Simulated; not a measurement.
Molecular dynamics, with input and output: C2H7GaS (part 1 of 3)

System: C2H7GaS.
Method: RKS PBE0-D4/def2-SVP.

It belongs to a series of runs on one base structure; here: dynamics from the highest image of the converged band. Figures and captions count atoms from 1; the log counts them from 0 in places.

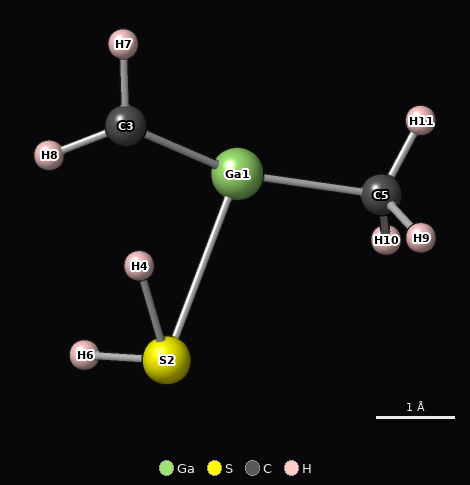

The structure as given in the input (ball-and-stick view, seen at a tilt; atoms are numbered from 1 in the order of the input). Sticks mark near contacts. Bond lengths as drawn: C–Ga 1.84 to 1.95 Å, C–H 1.10 Å, Ga–S 2.66 Å and H–S 1.35 to 1.46 Å.

**Input**
```yaml
crystal:
  periodic: [false, false, false]
  atoms:
    - { symbol: Ga, position_ang: [-0.400028, 0.213444, 0.185855] }
    - { symbol: S, position_ang: [1.492528, -1.536931, -0.488713] }
    - { symbol: C, position_ang: [0.654673, 0.541043, 1.65349] }
    - { symbol: H, position_ang: [1.701276, -0.434581, 0.446243] }
    - { symbol: C, position_ang: [-1.372135, 0.578972, -1.460063] }
    - { symbol: H, position_ang: [1.167689, -2.415788, 0.484197] }
    - { symbol: H, position_ang: [0.471155, 1.43917, 2.260223] }
    - { symbol: H, position_ang: [0.959437, -0.317125, 2.2691] }
    - { symbol: H, position_ang: [-0.664749, 0.851373, -2.257462] }
    - { symbol: H, position_ang: [-1.921083, -0.320692, -1.774474] }
    - { symbol: H, position_ang: [-2.088766, 1.401215, -1.318395] }
basis:
  gaussian: { orbitals: def2-SVP }
hamiltonian:
  xc: pbe0
  dispersion: d4
md:
  timestep: 0.5
  n_steps: 200
  ensemble: nve
  temperature: 100.0
  initial_velocities: maxwell_boltzmann
  seed: 9189
```

Machine: 2 threads of Arm Neoverse V2, 24 GiB of memory available, shared host.

Command:
```bash
dft run input.yaml --threads 2 --pin off --max-ram 3072MiB --backend cpu --events-out ev --progress --plain --runs-dir out
```

**Output**
```
Engine: dft, aarch64-unknown-linux-gnu
Functional definition: PBE0
  parameter a = 0.25
  parameter kappa = 0.804
  parameter beta = 0.06672455060314922
  exchange = (1 - a)*pbe_x(kappa = kappa, mu = beta*pi^2/3) + a*exact_x
  correlation = pbe_c(beta = beta)
1223 factors; integrals over basis functions are off by at most 2.9e-4 eV
mean field evaluation 1: about -65362.6662 eV, gradient 6.9e1 eV
mean field evaluation 2: about -65344.0320 eV, gradient 9.6e1 eV
mean field evaluation 4: about -65374.5600 eV, gradient 7.6e0 eV
mean field evaluation 8: about -65374.7128 eV, gradient 1.9e-1 eV
mean field evaluation 16: about -65374.7129 eV, gradient 6.1e-6 eV
mean field -65374.71292162 eV, -2402.4763872978 hartree, gradient 6.2e-6 eV, S^2 0.000000; 0 other end points of the search recorded, 0 dependent functions left out
the calculation of the forces begins
reference -65374.71294998 eV, -2402.4763883398 hartree; 33, 33 occupied and 80, 80 virtual orbitals, 1223 factors
md step     0: t =     0.00 fs  T =   100.0 K  F+E_penalty+E_count = -65374.91684896 eV  E_kin = 0.116334 eV  conserved = -65374.80051496 eV  (28 SCF iters)
these checks for a lower state are left out or cut short: starts, cluster_reference, orbital_swaps, neighbouring_geometries, increment
1223 factors; integrals over basis functions are off by at most 2.9e-4 eV
mean field -65374.71140095 eV, -2402.4763314141 hartree, gradient 1.0e-5 eV, S^2 0.000000; 0 other end points of the search recorded, 0 dependent functions left out
the calculation of the forces begins
reference -65374.71142932 eV, -2402.4763324564 hartree; 33, 33 occupied and 80, 80 virtual orbitals, 1223 factors
md step     1: t =     0.50 fs  T =    98.7 K  F+E_penalty+E_count = -65374.91526706 eV  E_kin = 0.114781 eV  conserved = -65374.80048575 eV  (25 SCF iters)
[... from here on the SCF iterations and repeated set-up lines of each step are left out, up to the last step ...]
md step     2: t =     1.00 fs  T =    95.2 K  F+E_penalty+E_count = -65374.91117967 eV  E_kin = 0.110759 eV  conserved = -65374.80042113 eV  (25 SCF iters)
md step     3: t =     1.50 fs  T =    90.5 K  F+E_penalty+E_count = -65374.90558032 eV  E_kin = 0.105239 eV  conserved = -65374.80034142 eV  (25 SCF iters)
md step     4: t =     2.00 fs  T =    85.5 K  F+E_penalty+E_count = -65374.89970198 eV  E_kin = 0.099430 eV  conserved = -65374.80027149 eV  (25 SCF iters)
md step     5: t =     2.50 fs  T =    81.2 K  F+E_penalty+E_count = -65374.89463594 eV  E_kin = 0.094405 eV  conserved = -65374.80023087 eV  (25 SCF iters)
md step     6: t =     3.00 fs  T =    78.0 K  F+E_penalty+E_count = -65374.89101863 eV  E_kin = 0.090789 eV  conserved = -65374.80022956 eV  (25 SCF iters)
md step     7: t =     3.50 fs  T =    76.2 K  F+E_penalty+E_count = -65374.88887601 eV  E_kin = 0.088612 eV  conserved = -65374.80026450 eV  (24 SCF iters)
md step     8: t =     4.00 fs  T =    75.1 K  F+E_penalty+E_count = -65374.88767105 eV  E_kin = 0.087350 eV  conserved = -65374.80032106 eV  (25 SCF iters)
md step     9: t =     4.50 fs  T =    74.1 K  F+E_penalty+E_count = -65374.88653076 eV  E_kin = 0.086153 eV  conserved = -65374.80037806 eV  (26 SCF iters)
md step    10: t =     5.00 fs  T =    72.3 K  F+E_penalty+E_count = -65374.88457616 eV  E_kin = 0.084161 eV  conserved = -65374.80041489 eV  (25 SCF iters)
md step    11: t =     5.50 fs  T =    69.5 K  F+E_penalty+E_count = -65374.88124883 eV  E_kin = 0.080832 eV  conserved = -65374.80041718 eV  (25 SCF iters)
md step    12: t =     6.00 fs  T =    65.5 K  F+E_penalty+E_count = -65374.87653371 eV  E_kin = 0.076152 eV  conserved = -65374.80038195 eV  (25 SCF iters)
md step    13: t =     6.50 fs  T =    60.8 K  F+E_penalty+E_count = -65374.87100045 eV  E_kin = 0.070681 eV  conserved = -65374.80031967 eV  (25 SCF iters)
md step    14: t =     7.00 fs  T =    56.2 K  F+E_penalty+E_count = -65374.86563605 eV  E_kin = 0.065385 eV  conserved = -65374.80025139 eV  (25 SCF iters)
md step    15: t =     7.50 fs  T =    52.7 K  F+E_penalty+E_count = -65374.86151239 eV  E_kin = 0.061310 eV  conserved = -65374.80020224 eV  (25 SCF iters)
md step    16: t =     8.00 fs  T =    50.9 K  F+E_penalty+E_count = -65374.85939747 eV  E_kin = 0.059206 eV  conserved = -65374.80019124 eV  (25 SCF iters)
md step    17: t =     8.50 fs  T =    50.9 K  F+E_penalty+E_count = -65374.85946147 eV  E_kin = 0.059238 eV  conserved = -65374.80022348 eV  (25 SCF iters)
md step    18: t =     9.00 fs  T =    52.4 K  F+E_penalty+E_count = -65374.86119944 eV  E_kin = 0.060912 eV  conserved = -65374.80028759 eV  (25 SCF iters)
md step    19: t =     9.50 fs  T =    54.4 K  F+E_penalty+E_count = -65374.86360634 eV  E_kin = 0.063246 eV  conserved = -65374.80036084 eV  (25 SCF iters)
md step    20: t =    10.00 fs  T =    56.0 K  F+E_penalty+E_count = -65374.86553058 eV  E_kin = 0.065112 eV  conserved = -65374.80041818 eV  (25 SCF iters)
md step    21: t =    10.50 fs  T =    56.4 K  F+E_penalty+E_count = -65374.86606474 eV  E_kin = 0.065623 eV  conserved = -65374.80044161 eV  (26 SCF iters)
md step    22: t =    11.00 fs  T =    55.4 K  F+E_penalty+E_count = -65374.86483014 eV  E_kin = 0.064405 eV  conserved = -65374.80042495 eV  (29 SCF iters)
md step    23: t =    11.50 fs  T =    53.0 K  F+E_penalty+E_count = -65374.86207136 eV  E_kin = 0.061695 eV  conserved = -65374.80037650 eV  (25 SCF iters)
md step    24: t =    12.00 fs  T =    50.1 K  F+E_penalty+E_count = -65374.85854082 eV  E_kin = 0.058228 eV  conserved = -65374.80031285 eV  (25 SCF iters)
md step    25: t =    12.50 fs  T =    47.3 K  F+E_penalty+E_count = -65374.85523421 eV  E_kin = 0.054980 eV  conserved = -65374.80025458 eV  (25 SCF iters)
md step    26: t =    13.00 fs  T =    45.4 K  F+E_penalty+E_count = -65374.85306329 eV  E_kin = 0.052843 eV  conserved = -65374.80021994 eV  (24 SCF iters)
md step    27: t =    13.50 fs  T =    45.0 K  F+E_penalty+E_count = -65374.85257068 eV  E_kin = 0.052352 eV  conserved = -65374.80021861 eV  (24 SCF iters)
md step    28: t =    14.00 fs  T =    46.0 K  F+E_penalty+E_count = -65374.85377637 eV  E_kin = 0.053527 eV  conserved = -65374.80024939 eV  (23 SCF iters)
md step    29: t =    14.50 fs  T =    48.0 K  F+E_penalty+E_count = -65374.85619881 eV  E_kin = 0.055898 eV  conserved = -65374.80030059 eV  (24 SCF iters)
md step    30: t =    15.00 fs  T =    50.4 K  F+E_penalty+E_count = -65374.85904023 eV  E_kin = 0.058687 eV  conserved = -65374.80035337 eV  (24 SCF iters)
md step    31: t =    15.50 fs  T =    52.5 K  F+E_penalty+E_count = -65374.86147658 eV  E_kin = 0.061087 eV  conserved = -65374.80038927 eV  (25 SCF iters)
md step    32: t =    16.00 fs  T =    53.8 K  F+E_penalty+E_count = -65374.86295310 eV  E_kin = 0.062558 eV  conserved = -65374.80039484 eV  (26 SCF iters)
md step    33: t =    16.50 fs  T =    54.2 K  F+E_penalty+E_count = -65374.86339312 eV  E_kin = 0.063026 eV  conserved = -65374.80036733 eV  (26 SCF iters)
md step    34: t =    17.00 fs  T =    54.1 K  F+E_penalty+E_count = -65374.86324040 eV  E_kin = 0.062925 eV  conserved = -65374.80031555 eV  (26 SCF iters)
md step    35: t =    17.50 fs  T =    54.2 K  F+E_penalty+E_count = -65374.86331254 eV  E_kin = 0.063054 eV  conserved = -65374.80025889 eV  (26 SCF iters)
md step    36: t =    18.00 fs  T =    55.3 K  F+E_penalty+E_count = -65374.86449992 eV  E_kin = 0.064280 eV  conserved = -65374.80021969 eV  (26 SCF iters)
md step    37: t =    18.50 fs  T =    57.8 K  F+E_penalty+E_count = -65374.86741861 eV  E_kin = 0.067204 eV  conserved = -65374.80021449 eV  (25 SCF iters)
md step    38: t =    19.00 fs  T =    61.8 K  F+E_penalty+E_count = -65374.87215256 eV  E_kin = 0.071905 eV  conserved = -65374.80024743 eV  (25 SCF iters)
md step    39: t =    19.50 fs  T =    66.9 K  F+E_penalty+E_count = -65374.87819100 eV  E_kin = 0.077883 eV  conserved = -65374.80030816 eV  (25 SCF iters)
md step    40: t =    20.00 fs  T =    72.4 K  F+E_penalty+E_count = -65374.88458686 eV  E_kin = 0.084210 eV  conserved = -65374.80037675 eV  (25 SCF iters)
md step    41: t =    20.50 fs  T =    77.2 K  F+E_penalty+E_count = -65374.89026533 eV  E_kin = 0.089833 eV  conserved = -65374.80043187 eV  (25 SCF iters)
md step    42: t =    21.00 fs  T =    80.7 K  F+E_penalty+E_count = -65374.89435861 eV  E_kin = 0.093901 eV  conserved = -65374.80045805 eV  (25 SCF iters)
md step    43: t =    21.50 fs  T =    82.5 K  F+E_penalty+E_count = -65374.89645003 eV  E_kin = 0.096000 eV  conserved = -65374.80045022 eV  (25 SCF iters)
md step    44: t =    22.00 fs  T =    82.7 K  F+E_penalty+E_count = -65374.89665759 eV  E_kin = 0.096244 eV  conserved = -65374.80041361 eV  (25 SCF iters)
md step    45: t =    22.50 fs  T =    81.8 K  F+E_penalty+E_count = -65374.89555072 eV  E_kin = 0.095189 eV  conserved = -65374.80036180 eV  (25 SCF iters)
md step    46: t =    23.00 fs  T =    80.5 K  F+E_penalty+E_count = -65374.89393812 eV  E_kin = 0.093626 eV  conserved = -65374.80031209 eV  (29 SCF iters)
md step    47: t =    23.50 fs  T =    79.4 K  F+E_penalty+E_count = -65374.89259781 eV  E_kin = 0.092318 eV  conserved = -65374.80028008 eV  (25 SCF iters)
md step    48: t =    24.00 fs  T =    78.9 K  F+E_penalty+E_count = -65374.89203237 eV  E_kin = 0.091757 eV  conserved = -65374.80027500 eV  (25 SCF iters)
md step    49: t =    24.50 fs  T =    79.1 K  F+E_penalty+E_count = -65374.89232386 eV  E_kin = 0.092027 eV  conserved = -65374.80029710 eV  (25 SCF iters)
md step    50: t =    25.00 fs  T =    79.8 K  F+E_penalty+E_count = -65374.89313242 eV  E_kin = 0.092796 eV  conserved = -65374.80033689 eV  (25 SCF iters)
md step    51: t =    25.50 fs  T =    80.3 K  F+E_penalty+E_count = -65374.89384097 eV  E_kin = 0.093462 eV  conserved = -65374.80037927 eV  (25 SCF iters)
md step    52: t =    26.00 fs  T =    80.3 K  F+E_penalty+E_count = -65374.89379420 eV  E_kin = 0.093386 eV  conserved = -65374.80040810 eV  (25 SCF iters)
md step    53: t =    26.50 fs  T =    79.2 K  F+E_penalty+E_count = -65374.89255263 eV  E_kin = 0.092141 eV  conserved = -65374.80041166 eV  (25 SCF iters)
md step    54: t =    27.00 fs  T =    77.1 K  F+E_penalty+E_count = -65374.89007259 eV  E_kin = 0.089685 eV  conserved = -65374.80038720 eV  (25 SCF iters)
md step    55: t =    27.50 fs  T =    74.3 K  F+E_penalty+E_count = -65374.88674427 eV  E_kin = 0.086401 eV  conserved = -65374.80034282 eV  (25 SCF iters)
md step    56: t =    28.00 fs  T =    71.3 K  F+E_penalty+E_count = -65374.88326486 eV  E_kin = 0.082970 eV  conserved = -65374.80029480 eV  (25 SCF iters)
md step    57: t =    28.50 fs  T =    68.9 K  F+E_penalty+E_count = -65374.88038599 eV  E_kin = 0.080124 eV  conserved = -65374.80026151 eV  (25 SCF iters)
md step    58: t =    29.00 fs  T =    67.4 K  F+E_penalty+E_count = -65374.87862899 eV  E_kin = 0.078373 eV  conserved = -65374.80025576 eV  (25 SCF iters)
md step    59: t =    29.50 fs  T =    66.9 K  F+E_penalty+E_count = -65374.87808449 eV  E_kin = 0.077805 eV  conserved = -65374.80027998 eV  (25 SCF iters)
md step    60: t =    30.00 fs  T =    67.1 K  F+E_penalty+E_count = -65374.87837926 eV  E_kin = 0.078055 eV  conserved = -65374.80032426 eV  (25 SCF iters)
md step    61: t =    30.50 fs  T =    67.4 K  F+E_penalty+E_count = -65374.87882693 eV  E_kin = 0.078455 eV  conserved = -65374.80037145 eV  (25 SCF iters)
md step    62: t =    31.00 fs  T =    67.3 K  F+E_penalty+E_count = -65374.87869404 eV  E_kin = 0.078290 eV  conserved = -65374.80040379 eV  (25 SCF iters)
md step    63: t =    31.50 fs  T =    66.2 K  F+E_penalty+E_count = -65374.87747588 eV  E_kin = 0.077066 eV  conserved = -65374.80040960 eV  (25 SCF iters)
md step    64: t =    32.00 fs  T =    64.2 K  F+E_penalty+E_count = -65374.87508293 eV  E_kin = 0.074697 eV  conserved = -65374.80038616 eV  (25 SCF iters)
md step    65: t =    32.50 fs  T =    61.5 K  F+E_penalty+E_count = -65374.87188482 eV  E_kin = 0.071545 eV  conserved = -65374.80034009 eV  (24 SCF iters)
md step    66: t =    33.00 fs  T =    58.7 K  F+E_penalty+E_count = -65374.86860663 eV  E_kin = 0.068322 eV  conserved = -65374.80028506 eV  (25 SCF iters)
md step    67: t =    33.50 fs  T =    56.6 K  F+E_penalty+E_count = -65374.86611315 eV  E_kin = 0.065875 eV  conserved = -65374.80023798 eV  (25 SCF iters)
md step    68: t =    34.00 fs  T =    55.8 K  F+E_penalty+E_count = -65374.86514137 eV  E_kin = 0.064927 eV  conserved = -65374.80021436 eV  (26 SCF iters)
md step    69: t =    34.50 fs  T =    56.6 K  F+E_penalty+E_count = -65374.86605624 eV  E_kin = 0.065832 eV  conserved = -65374.80022386 eV  (26 SCF iters)
md step    70: t =    35.00 fs  T =    58.8 K  F+E_penalty+E_count = -65374.86870224 eV  E_kin = 0.068436 eV  conserved = -65374.80026648 eV  (29 SCF iters)
md step    71: t =    35.50 fs  T =    62.0 K  F+E_penalty+E_count = -65374.87240497 eV  E_kin = 0.072073 eV  conserved = -65374.80033210 eV  (25 SCF iters)
md step    72: t =    36.00 fs  T =    65.1 K  F+E_penalty+E_count = -65374.87613300 eV  E_kin = 0.075730 eV  conserved = -65374.80040274 eV  (25 SCF iters)
md step    73: t =    36.50 fs  T =    67.3 K  F+E_penalty+E_count = -65374.87878168 eV  E_kin = 0.078324 eV  conserved = -65374.80045770 eV  (25 SCF iters)
md step    74: t =    37.00 fs  T =    67.9 K  F+E_penalty+E_count = -65374.87949838 eV  E_kin = 0.079018 eV  conserved = -65374.80047992 eV  (25 SCF iters)
md step    75: t =    37.50 fs  T =    66.6 K  F+E_penalty+E_count = -65374.87794953 eV  E_kin = 0.077488 eV  conserved = -65374.80046136 eV  (25 SCF iters)
md step    76: t =    38.00 fs  T =    63.6 K  F+E_penalty+E_count = -65374.87444286 eV  E_kin = 0.074037 eV  conserved = -65374.80040633 eV  (26 SCF iters)
md step    77: t =    38.50 fs  T =    59.8 K  F+E_penalty+E_count = -65374.86985730 eV  E_kin = 0.069527 eV  conserved = -65374.80033062 eV  (26 SCF iters)
md step    78: t =    39.00 fs  T =    56.0 K  F+E_penalty+E_count = -65374.86539371 eV  E_kin = 0.065137 eV  conserved = -65374.80025663 eV  (26 SCF iters)
md step    79: t =    39.50 fs  T =    53.3 K  F+E_penalty+E_count = -65374.86222294 eV  E_kin = 0.062017 eV  conserved = -65374.80020603 eV  (26 SCF iters)
md step    80: t =    40.00 fs  T =    52.4 K  F+E_penalty+E_count = -65374.86114730 eV  E_kin = 0.060955 eV  conserved = -65374.80019229 eV  (26 SCF iters)
md step    81: t =    40.50 fs  T =    53.4 K  F+E_penalty+E_count = -65374.86238965 eV  E_kin = 0.062173 eV  conserved = -65374.80021660 eV  (25 SCF iters)
md step    82: t =    41.00 fs  T =    56.1 K  F+E_penalty+E_count = -65374.86557334 eV  E_kin = 0.065305 eV  conserved = -65374.80026822 eV  (25 SCF iters)
md step    83: t =    41.50 fs  T =    59.8 K  F+E_penalty+E_count = -65374.86988469 eV  E_kin = 0.069555 eV  conserved = -65374.80033008 eV  (25 SCF iters)
md step    84: t =    42.00 fs  T =    63.6 K  F+E_penalty+E_count = -65374.87434406 eV  E_kin = 0.073960 eV  conserved = -65374.80038404 eV  (25 SCF iters)
md step    85: t =    42.50 fs  T =    66.8 K  F+E_penalty+E_count = -65374.87809272 eV  E_kin = 0.077677 eV  conserved = -65374.80041614 eV  (25 SCF iters)
md step    86: t =    43.00 fs  T =    68.9 K  F+E_penalty+E_count = -65374.88061144 eV  E_kin = 0.080191 eV  conserved = -65374.80042045 eV  (26 SCF iters)
md step    87: t =    43.50 fs  T =    70.0 K  F+E_penalty+E_count = -65374.88181678 eV  E_kin = 0.081417 eV  conserved = -65374.80039957 eV  (26 SCF iters)
```

Time and hardware: the PBE0-D4/def2-SVP dynamics run behind this (11 atoms in its input) needed 9.2 min of wall time on 2 threads of Arm Neoverse V2. The machine was shared, so the time is rough. The program was a development build.
